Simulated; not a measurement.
## Electronic structure of CH$_{4}$MgO$_{2}$ in real space

Input file:

```
crystal:
  periodic: [false, false, false]
  atoms:
    - {symbol: C, position_ang: [0.070604, 1.600991, -0.681751]}
    - {symbol: O, position_ang: [0.035432, 0.333002, -0.149478]}
    - {symbol: Mg, position_ang: [0.003427, -1.286825, 0.530685]}
    - {symbol: O, position_ang: [0.051142, -2.913331, 1.215080]}
    - {symbol: H, position_ang: [1.101311, 1.966116, -0.799227]}
    - {symbol: H, position_ang: [-0.457764, 2.325634, -0.045156]}
    - {symbol: H, position_ang: [-0.400605, 1.640004, -1.674712]}
    - {symbol: H, position_ang: [-0.311447, -3.722690, 1.548757]}
basis:
  gaussian: {orbitals: def2-TZVPP}
hamiltonian: {xc: pbe0, dispersion: d4}
output: {orbitals: {seedname: orbitals}}
```

Command:

```sh
dft run in.yaml --threads 2 --pin off --events-out ev --progress --plain --max-ram 22528MiB --backend cpu
```

Geometry: PBE0-D4/def2-TZVP.

The calculation used RKS PBE0-D4/def2-TZVPP.

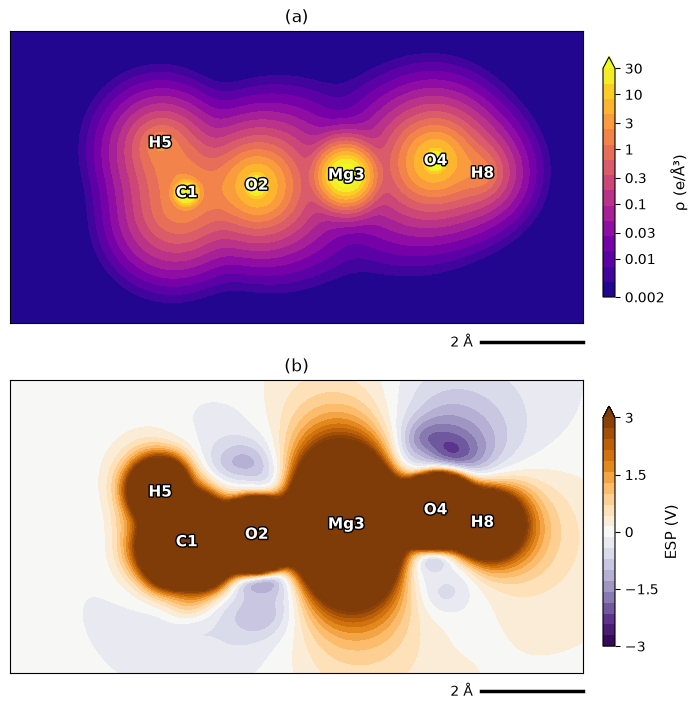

Figure 1. (a) electron density; (b) electrostatic potential on the plane of atoms Mg3, O4 and H8.

### What does the map show?

The plane passes through C, O, Mg and H nuclei. C–O (1.38 Å): ρ at the midpoint is about 2.2 e/Å³, with its minimum of 1.9 e/Å³ about 0.5 Å from C. Mg–O (1.76 Å): ρ at the midpoint is about 0.61 e/Å³. O–H (0.95 Å): ρ is about 3.9 e/Å³ halfway. C–H (1.10 Å): ρ is about 2 e/Å³ halfway. In this plane, outside the dense part of the molecule, the potential is most negative (−2.2 V) near O4.

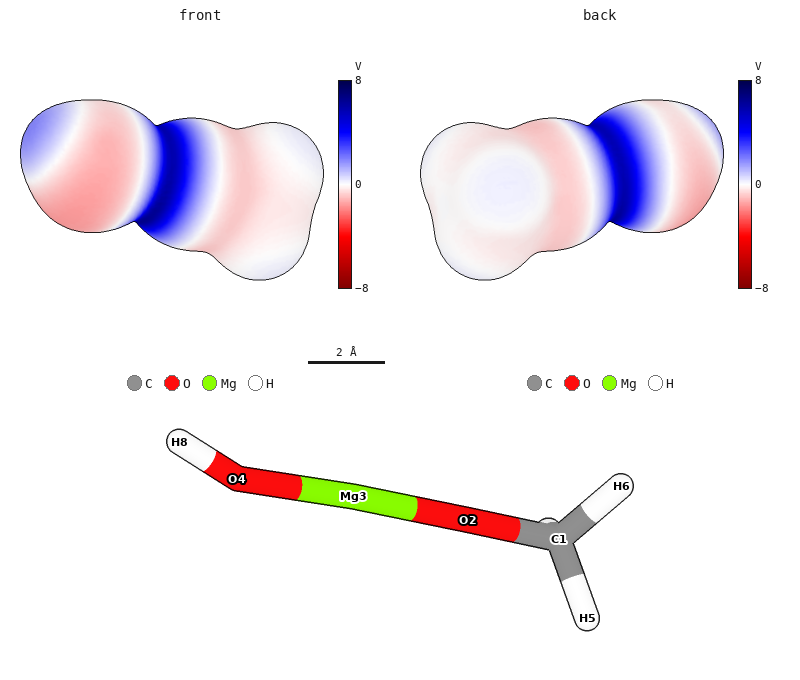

Figure 2. The electrostatic potential painted on the density surface at 0.002 e/bohr³, seen from the front and from behind; the colour scale runs from red (negative) to blue (positive). The bare structure is drawn below in the same view.

### Describe the electrostatic potential map.

The most negative region (about −1.5 V, or −35 kcal/mol for a unit charge) lies over O4, the most positive (about +6.2 V, or +143 kcal/mol for a unit charge) over Mg3. O4 is a likely acceptor of a hydrogen bond.

Cost: the PBE0-D4/def2-TZVPP single point behind this (8 atoms in its input) took 2.1 s on 2 threads of AMD EPYC 7R13. The host was shared, so the time is rough. The program was a development build.
